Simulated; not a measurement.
The system is Nb wire along [100], 16 atoms a period.

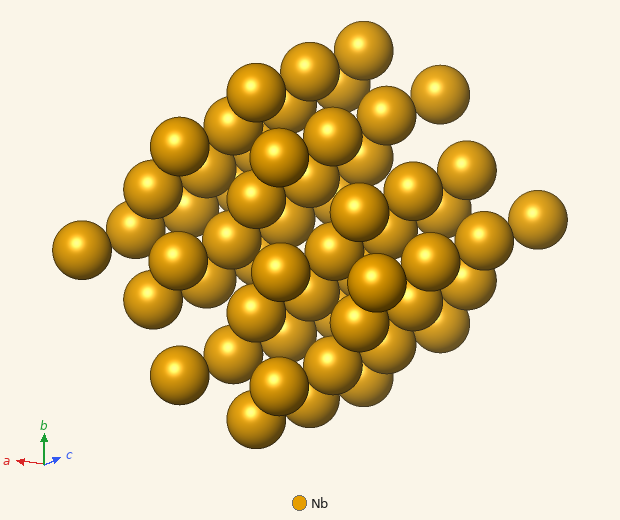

The structure (niobium orange). 1×1×3 cells are drawn. Some periodic images of atoms are drawn too.

The cell holds 16 atoms: 16 Nb. Cell: a = 16.730 Å, b = 16.730 Å, c = 3.223 Å, α = 90.0°, β = 90.0°, γ = 90.0°. Vacuum lies along a and b. The structure's axis is c.

```xyz
16
Lattice="16.7300 0.0000 0.0000 0.0000 16.7300 0.0000 0.0000 0.0000 3.2233" Properties=species:S:1:pos:R:3
Nb    3.6574    8.3650    0.0000
Nb    6.7767    5.0678    0.0000
Nb    6.7271    8.3650    0.0000
Nb    6.7767   11.6622    0.0000
Nb    9.9533    5.0678    0.0000
Nb   10.0029    8.3650    0.0000
Nb    9.9533   11.6622    0.0000
Nb   13.0726    8.3650    0.0000
Nb    5.0678    6.7767    1.6117
Nb    5.0678    9.9533    1.6117
Nb    8.3650    3.6574    1.6117
Nb    8.3650    6.7271    1.6117
Nb    8.3650   10.0029    1.6117
Nb    8.3650   13.0726    1.6117
Nb   11.6622    6.7767    1.6117
Nb   11.6622    9.9533    1.6117
```

Method: DFT PBE, plane waves, PAW; bands of a perfect wire; PAW set soft_1. Settings: cutoff 420 eV, 1×1×25 k-mesh, Fermi-Dirac occupations, smearing width 0.05 eV, PAW set soft 1.

**Question.** Predict the electronic bands.

An even count of 208 valence electrons could fill 104 bands, but bands overlap in energy here, so the system is a metal. Of the bands kept, 7 cross the Fermi level on this path.

Electronic bands along the path, in eV, zero at the Fermi level; # counts the bands kept:

| point | #37 | #38 | #39 | #40 | #41 | #42 | #43 | #44 |
| --- | --- | --- | --- | --- | --- | --- | --- | --- |
| Γ | -0.29 | -0.21 | -0.03 | -0.03 | -0.02 | 0.10 | 0.14 | 0.33 |
| Z | 0.02 | 0.02 | 0.15 | 0.15 | 0.20 | 0.20 | 0.47 | 0.47 |

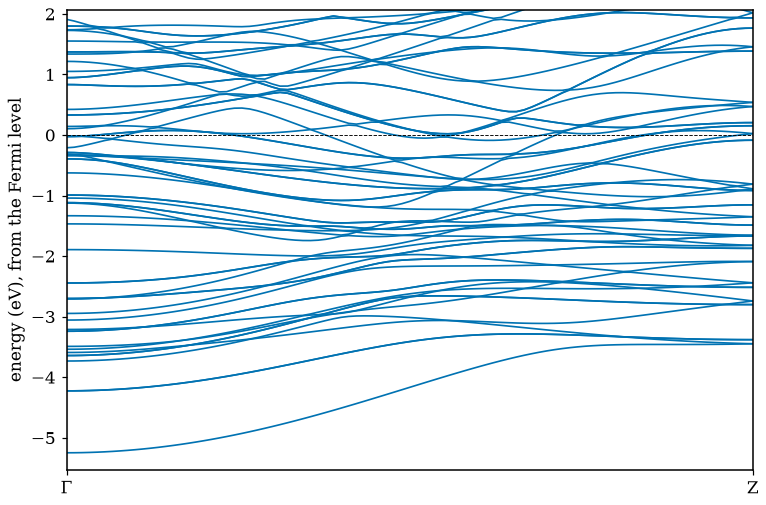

Electronic bands along the path.

The run (SCF, bands and DOS, PBE, Nb, 16 atoms, k-mesh 1×1×25, cutoff 420 eV) took 5.3 min on 4 threads of Arm Neoverse N1, shared host.

[Logs are printed without paths, hosts, clocks, repeated set-up lines and the standing remarks that a program may print on its own settings, such as how far it seeks lower states.]

[Hosts, paths, dates, database ids (printed as entryN), source tags and the programs' standing remarks are cut or masked in the printed files.]
